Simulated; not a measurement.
## KCl(001) slab, 2 layers: phonon inputs changed

Aim: a phonon run on KCl(001) slab, 2 layers at the usual settings, then tests of other inputs against it.

Program: an electronic-structure code. Level of theory: DFT PBE, scalar-relativistic, plane waves, PAW. Results are calculated unless marked as measured.

## Step 1: Starting point

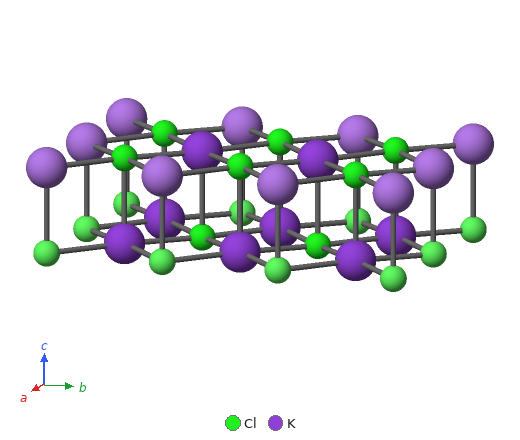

The cell as given, slightly off an axis (chlorine green, potassium purple). 1×2×1 cells are drawn. Some periodic images of atoms are drawn too.

The cell holds 4 atoms: 2 Cl and 2 K. Its edges and angles: a = 4.425 Å, b = 4.425 Å, c = 30.090 Å, α = 90.0°, β = 90.0°, γ = 90.0°. Vacuum lies along c.

## Step 2: Linear response at the zone centre

The cell comes from relaxations at this level that are not shown. The zone centre comes first: it holds the modes that light can see, as far as symmetry allows. The response to a homogeneous field gives the Born charges and the dielectric tensor.

Contents of input.yaml:

```yaml
crystal:
  lattice:
    - [3.128737241, 3.128737241, 0.0]
    - [-3.128737241, 3.128737241, 0.0]
    - [0.0, 0.0, 30.09002742]
  atoms:
    - { symbol: Cl, position: [0.5, 0.5, 0.2146269265] }
    - { symbol: Cl, position: [0.0, 0.0, 0.3219295803] }
    - { symbol: K, position: [0.0, 0.0, 0.216636238] }
    - { symbol: K, position: [0.5, 0.5, 0.3199202687] }
  periodic: [true, true, false]
kpoints:
  mp_grid: { grid: [4, 4, 1] }
hamiltonian:
  xc: pbe
scf:
  occupations: { method: fixed }
output:
  eigenvalues: true
phonons:
  method: dfpt
  dielectric: true
```

Launch:

```console
dft run input.yaml --threads 8 --pin off --max-ram 14336MiB --backend cpu --events-out ev --progress --plain --runs-dir out
```

Numbers of over 12 decimals in the logs are rounded to 6 here.

Log:

```text
Warning: phonons.dielectric: true without phonons.rigid_motions: the static dielectric tensor ε⁰ will be withheld (ε∞, Z* and the rows of modes are given); for a crystal or a slab, whose only rigid motions are the translations, set phonons.rigid_motions: translations
Warning: crystal.symmetry: narrowed to the stabiliser of the run's FFT grids — unitary ops 16 → 8. A phonons.method: dfpt run fills in the rows of the dynamical matrix that it does not solve by its symmetry operations, which is exact only for operations that map its FFT grids onto themselves: filled in by any other, the frequencies could depend on the order in which like atoms are typed, or, by more than the grids' own error, on where the crystal sits among the grids' points. Excluded: 8 operations. The run can therefore solve more perturbations, solve them on more k-points, or both, and cost more. [rest of the remark cut]
Engine: dft, x86_64-unknown-linux-gnu
Pseudopotentials: kind: paw
Pseudopotential: Cl, paw, valence charge 7, recommended cutoff 420 eV (normal), Cl.paw
Pseudopotential: K, paw, valence charge 9, recommended cutoff 420 eV (normal), K.paw
Functional definition: PBE
  parameter kappa = 0.804
  parameter beta = 0.066725
  exchange = pbe_x(kappa = kappa, mu = beta*pi^2/3)
  correlation = pbe_c(beta = beta)
Crystal: 4 atoms, lattice volume = 589.102 Å³
Basis set: ecut = 420 eV, 11637 PW (Γ), exchange–correlation on 60×60×432 points (8 copies of the dense FFT grid, shifted against one another)
Bands: 20, of which v1, the nominal top of the filled ones, is band 16 counted from 1 (15 counted from 0)
Symmetry: 16 space group operations
k-points: 7 of 16 (irreducible under 2 space group operations, time reversal used)
Non-local potential: Cl, projectors of the file, l = 0: 2, l = 1: 2, l = 2: 2
Non-local potential: K, projectors of the file, l = 0: 3, l = 1: 2, l = 2: 2
PAW form: soft (Blöchl's): semilocal exchange-correlation on the pseudo side does not see the compensation charge
PAW one-centre angular grid: Cl, 110 points (default); XC on 64 Gauss nodes
PAW one-centre angular grid: K, 110 points (default); XC on 64 Gauss nodes
Initial density: superposition of atomic densities (neutral atoms: chi_scale 0, normalization atom), corrected by the library's trained network
Initial wavefunctions: pseudopotential atomic-orbital guess
Functional: x = pbe(κ = 0.804, μ = 0.219515), c = pbe(β = 0.066725)
SCF iter   1: F=—  HF=-5242.165356 eV  |F-HF|=—  |Δ(HF+E_count)|=         —  Δρ=2.61e-4  dr2=7.31e-4  ethr=1.77e-3  ⟨swp⟩=7.3  Hψ=707  notcnv=0  defer=17
preconditioner: auto → Resta (q_TF=auto, 1.679 Å⁻¹)  ε∞=1.4  [insulator: Δε(μ)=4.944 eV  Ē_g=13.455 eV  n_scr=52 (ndim 8)  ℏωp=8.1 eV  f_vac=0.763  ε∞_Penn≈1.4  vacuum switching on, ρ_ref=1.3e-2 e/Å³]
SCF iter   2: F=—  HF=-5242.166962 eV  |F-HF|=—  |Δ(HF+E_count)|=   1.61e-3  Δρ=1.35e-4  dr2=1.52e-4  ethr=2.28e-6  ⟨swp⟩=5.3  Hψ=414  notcnv=0  defer=14
SCF iter   3: F=—  HF=-5242.167142 eV  |F-HF|=—  |Δ(HF+E_count)|=   1.79e-4  Δρ=6.66e-5  dr2=3.08e-5  ethr=4.76e-7  ⟨swp⟩=3.0  Hψ=279  notcnv=0  defer=14
SCF iter   4: F=—  HF=-5242.167165 eV  |F-HF|=—  |Δ(HF+E_count)|=   2.35e-5  Δρ=2.31e-5  dr2=2.44e-6  ethr=9.62e-8  ⟨swp⟩=2.9  Hψ=265  notcnv=0  defer=14
SCF iter   5: F=—  HF=-5242.167202 eV  |F-HF|=—  |Δ(HF+E_count)|=   3.63e-5  Δρ=4.58e-6  dr2=1.51e-7  ethr=7.63e-9  ⟨swp⟩=2.4  Hψ=255  notcnv=0  defer=14
SCF iter   6: F=—  HF=-5242.167201 eV  |F-HF|=—  |Δ(HF+E_count)|=   4.52e-8  Δρ=9.09e-7  dr2=4.44e-9  ethr=4.72e-10  ⟨swp⟩=2.3  Hψ=246  notcnv=0  defer=14
SCF iter   7: F=—  HF=-5242.167201 eV  |F-HF|=—  |Δ(HF+E_count)|=   2.05e-8  Δρ=2.02e-7  dr2=1.88e-10  ethr=1.39e-11  ⟨swp⟩=3.3  Hψ=294  notcnv=0  defer=14
SCF iter   8: F=-5242.167201 eV  HF=-5242.167201 eV  |F-HF|=1.69e-10  |Δ(HF+E_count)|=   1.38e-9  Δρ=4.55e-8  dr2=1.28e-11  ethr=1.00e-12  ⟨swp⟩=21.9  Hψ=1297  notcnv=0
SCF 1 converged in 8 iterations: F = -5242.167201 eV  dr2 = 1.28e-11
  greatest PAW one-centre occupation: 0.987 electrons in one spin orbital (limit 2), on the K atom at site 3 (counted from 0), in its partial waves of l = 0
DFPT response loops at Γ: preconditioner auto → none (the input reference at scf.mixing.eps_inf says where Resta's filter doesn't serve); β = 0.50; Broyden in place of MSR1
── the response to a field inside a basis, on 4×4×1 k-points: an SCF that follows is theirs, and a resumed run solves both again ──
Bands: 17, of which v1, the nominal top of the filled ones, is band 16 counted from 1 (15 counted from 0)
k-points: 3 of 16 (irreducible under 8 space group operations)
Initial density: handed on by an earlier stage of this run
Initial wavefunctions: pseudopotential atomic-orbital guess (no wavefunctions were taken with the density)
Eigensolver: Dense (3 Hₖ)
SCF iter   1: F=—  HF=-5242.163306 eV  |F-HF|=—  |Δ(HF+E_count)|=         —  Δρ=5.02e-5  dr2=3.35e-6  ethr=1.00e-1
preconditioner: auto → Resta (q_TF=auto, 1.679 Å⁻¹)  ε∞=1.4  [insulator: Δε(μ)=5.378 eV  Ē_g=12.846 eV  n_scr=52 (ndim 8)  ℏωp=8.1 eV  f_vac=0.763  ε∞_Penn≈1.4  vacuum switching on, ρ_ref=1.2e-2 e/Å³]
SCF iter   2: F=—  HF=-5242.163309 eV  |F-HF|=—  |Δ(HF+E_count)|=   3.78e-6  Δρ=2.57e-5  dr2=8.68e-7  ethr=1.05e-8
SCF iter   3: F=-5242.163311 eV  HF=-5242.163311 eV  |F-HF|=8.22e-9  |Δ(HF+E_count)|=   1.40e-6  Δρ=1.19e-6  dr2=1.18e-8  ethr=2.71e-9
SCF 1 converged in 3 iterations: F = -5242.163311 eV  dr2 = 1.18e-8
DFPT response loops at Γ: mixed as the last ones told, above
SCF converged after 8 iterations
Free energy (F): -5242.167201 eV
Harris-Foulkes:  -5242.167201 eV  (|F-HF|=1.69e-10)
Internal energy: -5242.167201 eV  (E = F + TS)
E sigma→0 (E₀):  -5242.167201 eV
Fermi energy:    -6.237648 eV
--- Per-component energies (eV) ---
  E_band       = -492.942653
  E_kinetic    = 831.405841
  E_local      = -28295.012036  (includes V_loc(G=0)·N_el)
  E_nonlocal   = 82.031231
  E_hartree    = 13757.827276
  E_xc         = -485.987613
  E_vxc        = -575.555279  (∫ρ·V_xc dr)
  E_paw        = -2882.292428  (= ΣΔE_a)
  E_vpaw       = -51.467358  (= ΣTr[D̂ρ^β])
  E_aug_tail   = 0.000172  (compensation charges beyond the density's cutoff)
  E_ewald      = 11749.860356
  E_smearing   = -0.000000  (= −TS)
  E_closure    = 0.000000  (closes the sum)
  Σ components = -5242.167201   (vs F -5242.167201, Δ=0.00e0)
--- Band table (eV; the first three rows and the last of 7) ---
  k-point 0: bands = [... 12 lower, -6.3360, -6.3360, -6.2376, -6.2376, -1.2790 (-1.2791°), -0.7087 (-0.7095°), 0.1750, 0.4760]
  k-point 1: bands = [... 12 lower, -6.5225, -6.4279, -6.3745, -6.3616, -0.6118 (-0.6119°), -0.2521 (-0.2528°), 0.7236, 0.9598]
  k-point 2: bands = [... 12 lower, -6.4984, -6.4984, -6.4614, -6.4614, 0.7427, 0.7427, 1.0096, 1.0096]
  k-point 6: bands = [... 12 lower, -6.5432, -6.5432, -6.4051, -6.4051, 0.7303, 0.7303, 1.8179, 1.8179]
  ° read free of the cell's end (the report's vacuum.weakly_bound_levels)
--- Phonons (Γ-DFPT): 8 representative perturbations + reference, on 7 of 16 k-points (Σ response iterations 38) ---
  ASR residual: 2.105e-4 → 0.000e0 eV/Å²; symmetrization residual: 4.633e-6 eV/Å²
  The last average, over the group as it would stand without the narrowing to the FFT grids, took up to 1.941e-5 eV/Å² of the zone centre's force constants
  ASR residual per site (eV/Å²): 1.56e-4 2.10e-4 8.56e-5 3.68e-5
  Γ frequencies (cm⁻¹): 0.00 0.00 0.00 46.39 46.39 102.46 107.94 143.51 143.51 145.24 145.24 161.46
  ε∞ (high-frequency dielectric tensor):
        1.290728     0.000000     0.000000
        0.000000     1.290728     0.000000
        0.000000     0.000000     1.126254
  α∞ (the layer's polarisability for a field applied outside it; Å, Gaussian; ε∞ is over the cell's 30.090 Å):
        0.696145     0.000000     0.000000
        0.000000     0.696145     0.000000
        0.000000     0.000000     0.302314
  ε⁰ (static dielectric tensor): not given — the deck does not say what the cell's rigid motions are, and on a molecule in a box or a wire the rigid rotations would enter the sum over the modes at Γ. For a crystal or a slab, whose only rigid motions are the translations, set phonons.rigid_motions: translations.
  Born effective charges Z* (e; rows j = field, columns β = displacement):
    site 0:
        -1.17277   -0.00000    0.00000
         0.00000   -1.17277   -0.00000
         0.00000    0.00000   -0.47368
    site 1:
        -1.17277   -0.00000   -0.00000
         0.00000   -1.17277    0.00000
        -0.00000   -0.00000   -0.47368
    site 2:
         1.17277    0.00000    0.00000
        -0.00000    1.17277    0.00000
         0.00000   -0.00000    0.47368
    site 3:
         1.17277    0.00000   -0.00000
         0.00000    1.17277    0.00000
        -0.00000    0.00000    0.47368
  Z* charge neutrality: 1.293e-3 e pre-enforcement
  solved inside a basis spanned on kpoints, on 4×4×1 k-points, its susceptibility summed on 8×8×1: ε∞ is read to err by 1.3e-3, Z* by 1.0e-2 e (field_mesh: kpoints solves on kpoints); Z* is corrected for what the basis lacks
  optical modes at Γ without the LO–TO term, one row a degenerate level:
      ω (cm⁻¹)  modes    IR ((D/Å)²/amu)
         46.39      2             0.0000
        102.46      1             0.0000
        107.94      1             0.0000
        143.51      2             6.8267
        145.24      2             0.0000
        161.46      1             0.5568
```

The job ended after 15 s (8 threads of AMD EPYC 9R45 (Zen 5), shared host; peak memory 1.4 GiB).

Reading the cycles: dr2 is the Hartree energy of the density residual (eV), the measure of convergence; HF is the Harris–Foulkes estimate of the energy, which meets the free energy F at convergence.

A gap read on the k-mesh alone can miss the band edges.

This step gave:

* gap on the k-mesh: 4.959 eV
* sum-rule residual before enforcement: 2.10e-4 eV/Å²
* miss of the charge sum rule: 0.001293 e
* estimated error of the dielectric tensor: 0.001251
* estimated error of the Born charges: 0.01039 e
* point group: 4/mmm
* area per atom: 4.894 Å²
* highest optical mode at the zone centre (no LO-TO term): 161.5 cm⁻¹
* lowest optical zone-centre mode: 46.39 cm⁻¹
* largest Born charge (third of the trace): -0.9398 e

Without the LO-TO term. Patterns of degenerate modes are one choice out of their space. The modes at Γ (shares of kinetic energy by element, %):

| mode | frequency (cm⁻¹) | symmetry | Cl % | K % |
| --- | --- | --- | --- | --- |
| 1 | 0.0 | acoustic | 48 | 52 |
| 2 | 0.0 | acoustic | 48 | 52 |
| 3 | 0.0 | acoustic | 48 | 52 |
| 4 | 46.4 | Eg | 47 | 53 |
| 5 | 46.4 | Eg | 47 | 53 |
| 6 | 102.5 | A1g | 14 | 86 |
| 7 | 107.9 | A1g | 86 | 14 |
| 8 | 143.5 | Eu | 52 | 48 |
| 9 | 143.5 | Eu | 52 | 48 |
| 10 | 145.2 | Eg | 53 | 47 |
| 11 | 145.2 | Eg | 53 | 47 |
| 12 | 161.5 | A2u | 52 | 48 |

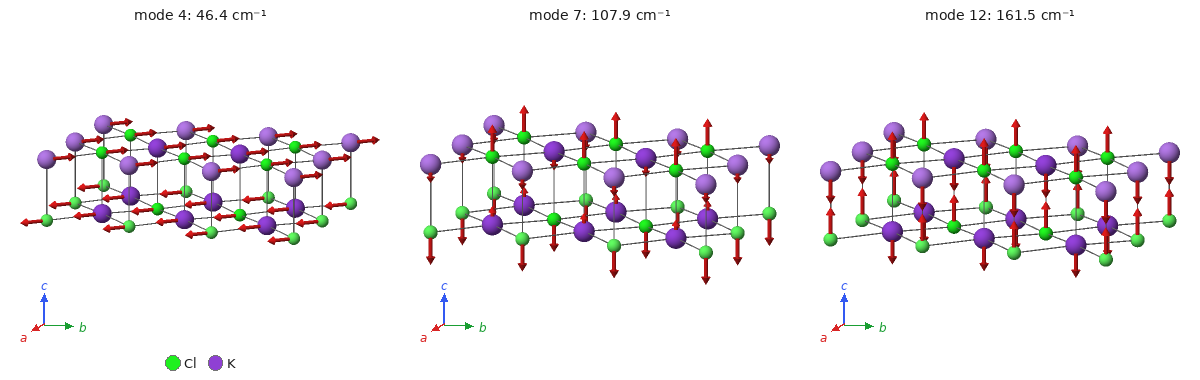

Displacement patterns of modes 4, 7 and 12 at Γ; arrows are exaggerated. 1×2×1 cells are drawn. Some periodic images of atoms are drawn too.

Before it was imposed, the acoustic sum rule was missed by 2.1e-4 eV/Å² and the charge sum rule by 0.0013 e. Small misses are needed for a sound result but don't prove that mesh and cutoff are converged. The lowest optical mode is real, 46.4 cm⁻¹.

## Step 3: The dispersion

Stability and thermal properties need the whole zone. Linear response on a 2×2×1 q mesh gives force constants as far as a supercell of that size would, and the tensors from the zone-centre run are typed in so that the long-range dipole term is interpolated apart.

input.yaml, the sections that differ from step 2:

```yaml
phonons:
  method: dfpt
  qmesh: [2, 2, 1]
  temperatures: { t_max: 1000, t_step: 50 }
  qpath:
    path: [[0.0, 0.0, 0.0], [0.0, 0.5, 0.0], [0.5, 0.5, 0.0], [0.0, 0.0, 0.0]]
    npoints: 10
  isolated: true
  non_analytic_term:
    high_frequency_dielectric_tensor: [[1.2907, 0.0, 0.0], [0.0, 1.2907, 0.0], [0.0, 0.0, 1.1263]]
    born_effective_charges:
      - { species: Cl, tensor: [[-1.1728, 0.0, 0.0], [0.0, -1.1728, 0.0], [0.0, 0.0, -0.4737]] }
      - { species: Cl, tensor: [[-1.1728, 0.0, 0.0], [0.0, -1.1728, 0.0], [0.0, 0.0, -0.4737]] }
      - { species: K, tensor: [[1.1728, 0.0, 0.0], [0.0, 1.1728, 0.0], [0.0, 0.0, 0.4737]] }
      - { species: K, tensor: [[1.1728, 0.0, 0.0], [0.0, 1.1728, 0.0], [0.0, 0.0, 0.4737]] }
    source: "zone-centre run at this cell"
# crystal, kpoints, hamiltonian, scf, output: as in step 2
```

Log:

```text
Warning: phonons: the dynamical matrix that this run interpolates holds no multipole term above the dipole-dipole one, and a site of this crystal is no centre of inversion, so its interpolated transverse optical and acoustic branches and sound speeds can stay off near Gamma, and the density of states and the thermodynamics with them. What a run solves at a wave vector of phonons.qpoints, Gamma apart, where the deck admits one, is free of this, and under fd what a larger phonons.supercell samples
[...]
Crystal: 4 atoms, lattice volume = 589.102 Å³
Basis set: ecut = 420 eV, 11637 PW (Γ), exchange–correlation on 60×60×432 points (8 copies of the dense FFT grid, shifted against one another)
Bands: 20, of which v1, the nominal top of the filled ones, is band 16 counted from 1 (15 counted from 0)
Symmetry: 16 space group operations
k-points: 6 of 16 (irreducible under 8 space group operations)
[...]
SCF iter   1: F=—  HF=-5242.165406 eV  |F-HF|=—  |Δ(HF+E_count)|=         —  Δρ=2.62e-4  dr2=7.39e-4  ethr=1.77e-3  ⟨swp⟩=7.3  Hψ=608  notcnv=0  defer=14
[...]
SCF iter   9: F=-5242.167201 eV  HF=-5242.167201 eV  |F-HF|=3.09e-11  |Δ(HF+E_count)|=  1.15e-10  Δρ=1.90e-8  dr2=3.34e-12  ethr=1.00e-12  ⟨swp⟩=20.7  Hψ=1004  notcnv=0
SCF 1 converged in 9 iterations: F = -5242.167201 eV  dr2 = 3.34e-12
[...]
NSCF: frozen V_eff on 6 k-points
[...]
DFPT response loops at q = (0, 0, 0) (fractional): preconditioner auto → none (the input reference at scf.mixing.eps_inf says where Resta's filter doesn't serve); β = 0.50; Broyden in place of MSR1
[...]
SCF converged after 9 iterations
Free energy (F): -5242.167201 eV
[...]
Internal energy: -5242.167201 eV  (E = F + TS)
E sigma→0 (E₀):  -5242.167201 eV
Fermi energy:    -6.237654 eV
[...]
--- Band table (eV; the first three rows and the last of 6) ---
  k-point 0: bands = [... 12 lower, -6.3360, -6.3360, -6.2377, -6.2377, -1.2790 (-1.2791°), -0.7087 (-0.7095°), 0.1746, 0.4751]
  k-point 1: bands = [... 12 lower, -6.5226, -6.4279, -6.3745, -6.3616, -0.6118 (-0.6119°), -0.2521 (-0.2529°), 0.7232, 0.9589]
  k-point 2: bands = [... 12 lower, -6.4984, -6.4984, -6.4614, -6.4614, 0.7427, 0.7427, 1.0096, 1.0096]
  k-point 5: bands = [... 12 lower, -6.5432, -6.5432, -6.4051, -6.4051, 0.7303, 0.7303, 1.8179, 1.8179]
  ° read free of the cell's end (the report's vacuum.weakly_bound_levels)
--- Phonons (Γ-DFPT): 8 representative perturbations + reference (Σ response iterations 42) ---
  ASR residual: 9.028e-5 → 0.000e0 eV/Å²; symmetrization residual: 3.210e-6 eV/Å²
[...]
ASR residual per site (eV/Å²): 7.09e-5 7.03e-5 9.03e-5 1.81e-5
[...]
--- Phonons (arbitrary-q DFPT): 3 irreducible q on the 2×2×1 mesh ---
  q = [0.0000, 0.0000, 0.0000] (star 1, of the zone-centre solve; hermiticity 3.87e-6, symmetrization 4.81e-13, taken by the last average 1.21e-5): -0.00 -0.00 0.00 46.39 46.39 102.46 107.94 143.51 143.51 145.24 145.24 161.46
  q = [0.0000, -0.5000, 0.0000] (star 2, 8 solved perturbations in 76 linear systems a pass and spin channel, the states on 10 of 16 k-point pairs; hermiticity 3.12e-6, symmetrization 1.04e-8, taken by the last average 9.73e-6): 56.86 56.86 99.29 99.29 100.64 100.64 110.48 110.48 140.28 140.28 155.47 155.47
[...]
sum rule: each row above includes the acoustic sum rule's correction from the zone centre's row sums; it moved no ω² by more than (0.79 cm⁻¹)²
  mesh force constants: q→R imaginary residual 5.32e-18; ASR residual 9.028e-5 → 0.000e0 eV/Å²; symmetrization residual 6.661e-16 eV/Å²
  interpolated dispersion: 31 rows × 12 modes
  density of states and harmonic sums: on the 14×14×1 q-mesh, interpolated from the force constants of a 2×2×1 supercell (with the dipole–dipole term of supplied tensors)
  largest difference from the sums on the solved wave vectors: F 1.61e-1 eV, S 2.15e-4 and C_V 5.45e-5 eV/K
  zero-point energy: 0.078181 eV/cell   skipped modes (ω ≤ 0): 7, of them read as no rigid motion or as one in doubt: 4 (1.020e-1 modes/cell left out, lowest -8.46 cm⁻¹)   left out of the sums: 9.78e-3 of the cell's modes: C_V's classical limit lies that fraction below 3 k_B per atom; for a crystal, a wire or a layer, F and S can be off by more, and a phonons.interpolated_qmesh denser along its periods is the remedy for the sampling
```

The job ended after 23 s (8 threads; peak memory 1.9 GiB; 2.4 min of CPU time).

Numbers from this step:

```yaml
sum_rule_residual_before_enforcement: 9.03e-5 eV/Å²
lowest_frequency_on_the_path: -7.790 cm⁻¹
highest_frequency_on_the_path_or_at_a_solved_wavevector: 178.8 cm⁻¹
lowest_mode_on_the_q_mesh_acoustic_modes_at_gamma_apart: 46.02 cm⁻¹
```

Frequencies (cm⁻¹) solved at each irreducible wavevector; negative means imaginary. Frequencies by wavevector, by row:

| q in reciprocal lattice units | star | mode 1 | mode 2 | mode 3 | mode 4 | mode 10 | mode 11 | mode 12 |
| --- | --- | --- | --- | --- | --- | --- | --- | --- |
| 0 0 0 | 1 | 0 | 0 | 0 | 46.4 | 145.2 | 145.2 | 161.5 |
| 0 -0.5 0 | 2 | 56.9 | 56.9 | 99.3 | 99.3 | 140.3 | 155.5 | 155.5 |
| -0.5 -0.5 0 | 1 | 46 | 46 | 71.6 | 71.6 | 149.8 | 152.5 | 152.5 |

Symmetry leaves 3 wavevectors to solve. The lowest mode among them, the acoustic zeros apart, lies at q = (-0.5, -0.5, 0) and is real, 46.0 cm⁻¹. Between them the interpolated path dips to 8i cm⁻¹.

(Continued in part 2 of 2.)

[Logs are printed without paths, hosts, clocks, repeated set-up lines and the standing remarks that a program may print on its own settings, such as how far it seeks lower states.]

[Hosts, paths, dates, database ids (printed as entryN), source tags and the programs' standing remarks are cut or masked in the printed files.]
